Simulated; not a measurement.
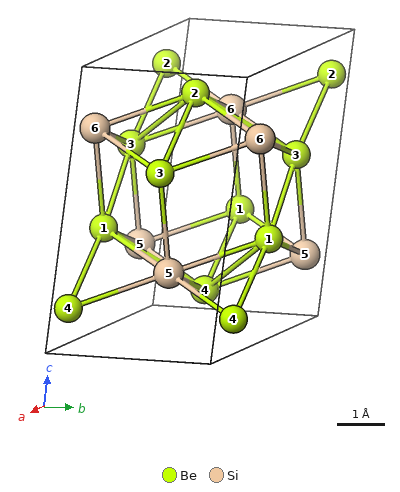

**Figure 1.** The input geometry (ball-and-stick view of the cell 2 times as large as that of the calculation, set on its symmetry axes, seen slightly off an axis; atoms are numbered from 1 in the order of the input).

# Geometry relaxation of Be2Si (part 1 of 2)

- system: Be2Si (C2/m, 6 atoms in the cell)
- method: DFT, PBE, plane waves, PAW, no spin polarisation

The structure was made by swapping elements on the sites of another compound; it need not be a known phase. Figures and captions count atoms from 1; the log counts them from 0 in places.

Output:
```
Engine: dft, x86_64-unknown-linux-gnu
Pseudopotentials: kind: paw
Pseudopotential: Be, paw, valence charge 2, recommended cutoff 420 eV (normal), Be.paw
Pseudopotential: Si, paw, valence charge 4, recommended cutoff 420 eV (normal), Si.paw
Functional definition: PBE
  parameter kappa = 0.804
  parameter beta = 0.06672455060314922
  exchange = pbe_x(kappa = kappa, mu = beta*pi^2/3)
  correlation = pbe_c(beta = beta)
Crystal: 6 atoms, lattice volume = 72.799 Å³
Basis set: ecut = 420 eV, 1437 PW (Γ), exchange–correlation on 54×54×90 points (8 copies of the dense FFT grid, shifted against one another)
Bands: 14, of which v1, the nominal top of the filled ones, is band 8 counted from 1 (7 counted from 0)
Symmetry: 4 space group operations
Space group: C2/m (ITA 12), of the structure as read, at distance tolerance 4.2e-5 Å
k-points: 242 of 864
Non-local potential: Be, projectors of the file, l = 0: 2, l = 1: 2, l = 2: 1
Non-local potential: Si, projectors of the file, l = 0: 2, l = 1: 2, l = 2: 2
PAW form: soft (Blöchl's): semilocal exchange-correlation on the pseudo side does not see the compensation charge
PAW one-centre angular grid: Be, 110 points (default); XC on 64 Gauss nodes
PAW one-centre angular grid: Si, 110 points (default); XC on 64 Gauss nodes
Initial density: superposition of atomic densities (neutral atoms: chi_scale 0, normalization atom), corrected by the library's trained network
Initial wavefunctions: pseudopotential atomic-orbital guess
Functional: x = pbe(κ = 0.804, μ = 0.2195149727645171), c = pbe(β = 0.06672455060314922)
SCF iter   1: F=—  HF=-1641.270988 eV  |F-HF|=—  |Δ(HF+E_count)|=         —  Δρ=1.91e-3  dr2=3.68e-3  ethr=1.77e-3  ⟨swp⟩=6.3  Hψ=23615  notcnv=0
SCF iter   2: F=—  HF=-1641.271279 eV  |F-HF|=—  |Δ(HF+E_count)|=   2.91e-4  Δρ=1.12e-3  dr2=1.29e-3  ethr=2.30e-5  ⟨swp⟩=2.2  Hψ=6572  notcnv=0
SCF iter   3: F=—  HF=-1641.271364 eV  |F-HF|=—  |Δ(HF+E_count)|=   8.52e-5  Δρ=2.67e-4  dr2=7.70e-5  ethr=8.04e-6  ⟨swp⟩=2.6  Hψ=5179  notcnv=0
SCF iter   4: F=—  HF=-1641.271413 eV  |F-HF|=—  |Δ(HF+E_count)|=   4.87e-5  Δρ=9.78e-5  dr2=1.12e-5  ethr=4.81e-7  ⟨swp⟩=2.6  Hψ=5166  notcnv=0
SCF iter   5: F=—  HF=-1641.271417 eV  |F-HF|=—  |Δ(HF+E_count)|=   4.46e-6  Δρ=1.85e-5  dr2=4.06e-7  ethr=6.99e-8  ⟨swp⟩=2.0  Hψ=4799  notcnv=0
SCF iter   6: F=-1641.271417 eV  HF=-1641.271417 eV  |F-HF|=7.23e-9  |Δ(HF+E_count)|=   4.05e-8  Δρ=4.27e-6  dr2=2.20e-8  ethr=6.25e-10  ⟨swp⟩=8.2  Hψ=17170  notcnv=0
SCF 1 converged in 6 iterations: F = -1641.271417 eV  dr2 = 2.20e-8
  greatest PAW one-centre occupation: 0.625 electrons in one spin orbital (limit 2), on the Si atom at site 5 (counted from 0), in its partial waves of l = 0
relax step   1: F+E_penalty+E_count = -1641.27141744 eV  Δ(F+E_penalty+E_count) = +0.000e0 eV  max|allowed force component| = 2.282e-1 eV/Å  Δτ_max = 0.0000 Å  P = +0.009 GPa  Ω = 72.799 Å³  (6 SCF iters, dr2 threshold 1.00e-7 eV, accepted)
Crystal: 6 atoms, lattice volume = 72.854 Å³
Basis set: ecut = 420 eV, 1441 PW (Γ), exchange–correlation on 54×54×90 points (8 copies of the dense FFT grid, shifted against one another)
Initial density: handed on by an earlier stage of this run
Initial wavefunctions: those handed on with the density
iter 1 solved again at ethr=6.87e-6 eV; its pass at ethr=3.10e-3 eV (dr2=1.10e-3 eV) is discarded
SCF iter   1: F=—  HF=-1641.278054 eV  |F-HF|=—  |Δ(HF+E_count)|=         —  Δρ=1.06e-3  dr2=1.11e-3  ethr=6.87e-6  ⟨swp⟩=2.2  Hψ=23257  notcnv=0
SCF iter   2: F=—  HF=-1641.277825 eV  |F-HF|=—  |Δ(HF+E_count)|=   2.29e-4  Δρ=6.28e-4  dr2=3.81e-4  ethr=6.87e-6  ⟨swp⟩=1.0  Hψ=3388  notcnv=0
SCF iter   3: F=—  HF=-1641.277742 eV  |F-HF|=—  |Δ(HF+E_count)|=   8.30e-5  Δρ=5.15e-5  dr2=1.69e-6  ethr=2.38e-6  ⟨swp⟩=2.3  Hψ=5321  notcnv=0
SCF iter   4: F=-1641.277742 eV  HF=-1641.277742 eV  |F-HF|=1.27e-8  |Δ(HF+E_count)|=   6.18e-8  Δρ=6.38e-6  dr2=2.85e-8  ethr=3.75e-9  ⟨swp⟩=6.0  Hψ=17612  notcnv=0
SCF 2 converged in 4 iterations: F = -1641.277742 eV  dr2 = 2.85e-8
relax step   2: F+E_penalty+E_count = -1641.27774236 eV  Δ(F+E_penalty+E_count) = -6.325e-3 eV  max|allowed force component| = 9.720e-2 eV/Å  Δτ_max = 0.0146 Å  P = -0.008 GPa  Ω = 72.854 Å³  energy of the carried Pulay correction = -8.731e-6 eV  (4 SCF iters, dr2 threshold 6.00e-7 eV, accepted)
Crystal: 6 atoms, lattice volume = 72.913 Å³
Basis set: ecut = 420 eV, 1445 PW (Γ), exchange–correlation on 54×54×90 points (8 copies of the dense FFT grid, shifted against one another)
iter 1 solved again at ethr=7.90e-6 eV; its pass at ethr=3.10e-3 eV (dr2=1.26e-3 eV) is discarded
SCF iter   1: F=—  HF=-1641.280073 eV  |F-HF|=—  |Δ(HF+E_count)|=         —  Δρ=1.11e-3  dr2=1.29e-3  ethr=7.90e-6  ⟨swp⟩=2.3  Hψ=23213  notcnv=0
SCF iter   2: F=—  HF=-1641.279815 eV  |F-HF|=—  |Δ(HF+E_count)|=   2.58e-4  Δρ=6.57e-4  dr2=4.43e-4  ethr=7.90e-6  ⟨swp⟩=1.0  Hψ=3388  notcnv=0
SCF iter   3: F=—  HF=-1641.279713 eV  |F-HF|=—  |Δ(HF+E_count)|=   1.03e-4  Δρ=5.46e-5  dr2=1.93e-6  ethr=2.77e-6  ⟨swp⟩=2.4  Hψ=5289  notcnv=0
SCF iter   4: F=-1641.279712 eV  HF=-1641.279712 eV  |F-HF|=1.47e-8  |Δ(HF+E_count)|=   7.08e-8  Δρ=8.23e-6  dr2=4.96e-8  ethr=3.75e-9  ⟨swp⟩=6.0  Hψ=17811  notcnv=0
SCF 3 converged in 4 iterations: F = -1641.279712 eV  dr2 = 4.96e-8
relax step   3: F+E_penalty+E_count = -1641.27971244 eV  Δ(F+E_penalty+E_count) = -1.970e-3 eV  max|allowed force component| = 1.213e-2 eV/Å  Δτ_max = 0.0141 Å  P = +0.023 GPa  Ω = 72.913 Å³  energy of the carried Pulay correction = -1.809e-5 eV  (4 SCF iters, dr2 threshold 6.00e-7 eV, accepted)
Crystal: 6 atoms, lattice volume = 72.932 Å³
iter 1 solved again at ethr=1.82e-7 eV; its pass at ethr=3.10e-3 eV (dr2=2.91e-5 eV) is discarded
SCF iter   1: F=—  HF=-1641.279752 eV  |F-HF|=—  |Δ(HF+E_count)|=         —  Δρ=1.53e-4  dr2=2.99e-5  ethr=1.82e-7  ⟨swp⟩=2.3  Hψ=22839  notcnv=0
SCF iter   2: F=—  HF=-1641.279783 eV  |F-HF|=—  |Δ(HF+E_count)|=   3.01e-5  Δρ=8.86e-5  dr2=8.99e-6  ethr=1.82e-7  ⟨swp⟩=1.0  Hψ=3388  notcnv=0
SCF iter   3: F=—  HF=-1641.279782 eV  |F-HF|=—  |Δ(HF+E_count)|=   9.62e-7  Δρ=9.75e-6  dr2=9.13e-8  ethr=5.62e-8  ⟨swp⟩=2.2  Hψ=4592  notcnv=0
SCF iter   4: F=-1641.279782 eV  HF=-1641.279782 eV  |F-HF|=2.00e-10  |Δ(HF+E_count)|=   1.54e-8  Δρ=1.99e-6  dr2=3.36e-9  ethr=2.97e-10  ⟨swp⟩=4.7  Hψ=13165  notcnv=0
SCF 4 converged in 4 iterations: F = -1641.279782 eV  dr2 = 3.36e-9
relax step   4: F+E_penalty+E_count = -1641.27978164 eV  Δ(F+E_penalty+E_count) = -6.920e-5 eV  max|allowed force component| = 4.701e-3 eV/Å  Δτ_max = 0.0029 Å  P = +0.007 GPa  Ω = 72.932 Å³  energy of the carried Pulay correction = -2.108e-5 eV  (4 SCF iters, dr2 threshold 4.75e-8 eV, accepted)
Crystal: 6 atoms, lattice volume = 72.935 Å³
iter 1 solved again at ethr=3.59e-8 eV; its pass at ethr=3.10e-3 eV (dr2=5.74e-6 eV) is discarded
SCF iter   1: F=—  HF=-1641.279771 eV  |F-HF|=—  |Δ(HF+E_count)|=         —  Δρ=7.76e-5  dr2=6.34e-6  ethr=3.59e-8  ⟨swp⟩=2.3  Hψ=23150  notcnv=0
SCF iter   2: F=—  HF=-1641.279801 eV  |F-HF|=—  |Δ(HF+E_count)|=   3.00e-5  Δρ=4.46e-5  dr2=2.07e-6  ethr=3.59e-8  ⟨swp⟩=1.0  Hψ=3388  notcnv=0
SCF iter   3: F=-1641.279801 eV  HF=-1641.279801 eV  |F-HF|=3.91e-9  |Δ(HF+E_count)|=   3.74e-7  Δρ=3.82e-6  dr2=1.28e-8  ethr=1.10e-10  ⟨swp⟩=3.7  Hψ=14171  notcnv=0
SCF 5 converged in 3 iterations: F = -1641.279801 eV  dr2 = 1.28e-8
relax step   5: F+E_penalty+E_count = -1641.27980104 eV  Δ(F+E_penalty+E_count) = -1.940e-5 eV  max|allowed force component| = 1.097e-3 eV/Å  Δτ_max = 0.0019 Å  P = +0.009 GPa  Ω = 72.935 Å³  energy of the carried Pulay correction = -2.155e-5 eV  (3 SCF iters, dr2 threshold 1.76e-8 eV, accepted)
Initial wavefunctions: pseudopotential atomic-orbital guess (no wavefunctions were taken with the density)
iter 1 solved again at ethr=5.44e-7 eV; its pass at ethr=3.10e-3 eV (dr2=8.70e-5 eV) is discarded
SCF iter   1: F=—  HF=-1641.279801 eV  |F-HF|=—  |Δ(HF+E_count)|=         —  Δρ=6.39e-6  dr2=1.62e-8  ethr=5.44e-7  ⟨swp⟩=3.2  Hψ=31967  notcnv=0
eigensolver tolerance schedule: the retry pair's looser diagonalisation over-reported the residual by 5355.11 of it (diagonalisation noise at 15.45 of the residual, at the tolerance the schedule requests for it); recorded, not acted on — ethr = c·dr2/N_el stays at c = 1.0e-1
SCF iter   2: F=—  HF=-1641.279831 eV  |F-HF|=—  |Δ(HF+E_count)|=   2.97e-5  Δρ=3.43e-6  dr2=6.22e-9  ethr=1.01e-10  ⟨swp⟩=2.7  Hψ=6016  notcnv=0
SCF iter   3: F=—  HF=-1641.279831 eV  |F-HF|=—  |Δ(HF+E_count)|=   7.96e-9  Δρ=1.01e-6  dr2=8.71e-10  ethr=3.89e-11  ⟨swp⟩=2.0  Hψ=5283  notcnv=0
SCF iter   4: F=-1641.279831 eV  HF=-1641.279831 eV  |F-HF|=2.09e-11  |Δ(HF+E_count)|=  1.84e-10  Δρ=2.13e-7  dr2=2.72e-11  ethr=1.00e-12  ⟨swp⟩=3.5  Hψ=15396  notcnv=0
SCF 6 converged in 4 iterations: F = -1641.279831 eV  dr2 = 2.72e-11
relax step   6: F+E_penalty+E_count = -1641.27983102 eV  Δ(F+E_penalty+E_count) = -2.998e-5 eV  max|allowed force component| = 1.112e-3 eV/Å  Δτ_max = 0.0000 Å  P = +0.010 GPa  Ω = 72.935 Å³  stress off target by 1.55e-2 GPa  SCF on the basis re-selected at this cell (its energy is not comparable with the rows above)  (4 SCF iters)
```

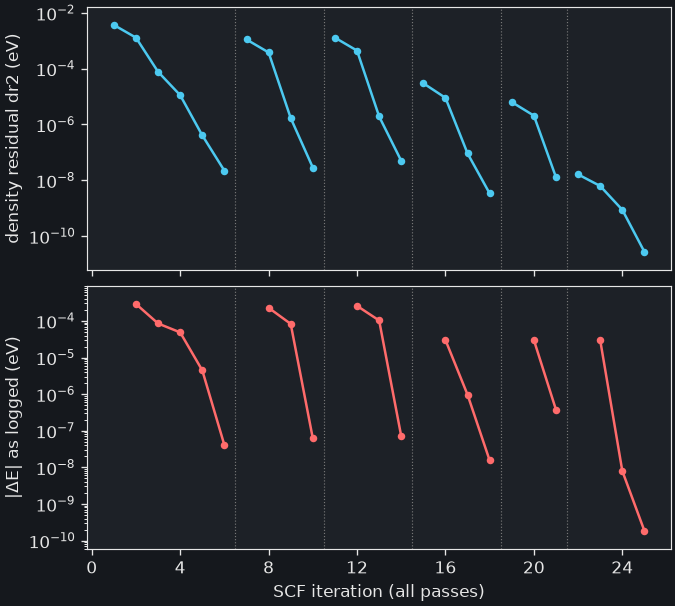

**Figure 2.** Convergence of the self-consistent field: density residual dr2 and size of the energy change against the SCF iteration. The dotted lines part the SCF passes of the relaxation: geometry steps, rejected trials and re-solves on a re-selected basis. The 6 passes take 3 to 6 iterations each, 25 in all.

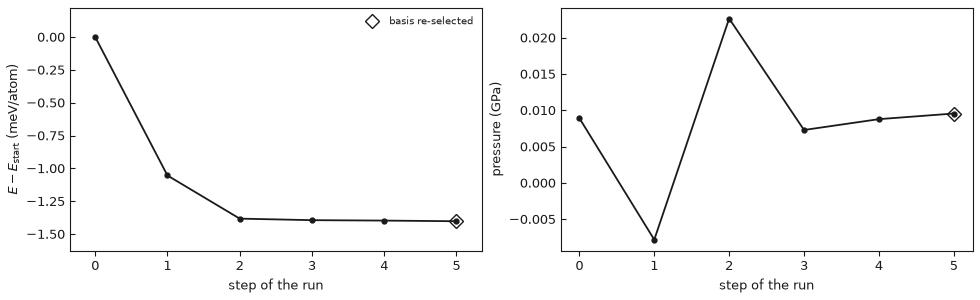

**Figure 3.** Progress of the relaxation, step by step (the first geometry is step 0 here and step 1 in the log).

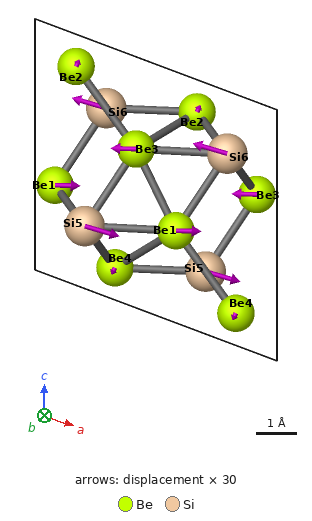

**Figure 4.** The starting structure with the displacements (without the part carried along by the change of the cell) as pink arrows, magnified 30 times (ball-and-stick view of the cell 2 times as large as that of the calculation, set on its symmetry axes, along the b axis). Over 4 geometry steps the energy falls by 1.4 meV per atom. Largest force component: 0.23 eV/Å at the start, 0.0011 eV/Å at the end. The pressure goes from 0.01 to 0.01 GPa. The largest moves relative to the cell, 0.030 Å, are those of Si5 and Si6. By element the largest moves are Si 0.030 Å, Be 0.021 Å. Cell: a 6.489 → 6.501 Å (+0.2 %), b 3.803 → 3.785 Å (−0.5 %), c 6.303 → 6.332 Å (+0.5 %). Volume +0.2 %. Distances before and after: Be2–Si6 2.281 → 2.317 Å, Be1–Be3 2.285 → 2.313 Å, Be1–Be4 2.614 → 2.628 Å, Be2–Be4 2.475 → 2.465 Å. The space group stays C2/m (No. 12). A last SCF at the same geometry on a re-selected plane-wave basis shifts the energy by next to nothing (0.0 meV per atom). (Atoms are counted from 1 in the order of the input.)

Cost: the run behind this (6 atoms in its input) took 63 s of wall time on one thread of Intel Xeon Platinum 8488C (Sapphire Rapids), with a peak memory of 0.56 GiB. Launch command: `dft run input.yaml --threads 1 --pin off --max-ram 2560MiB --backend cpu --events-out ev --progress --plain --runs-dir out`. The host was shared with other jobs. The program was a development build.
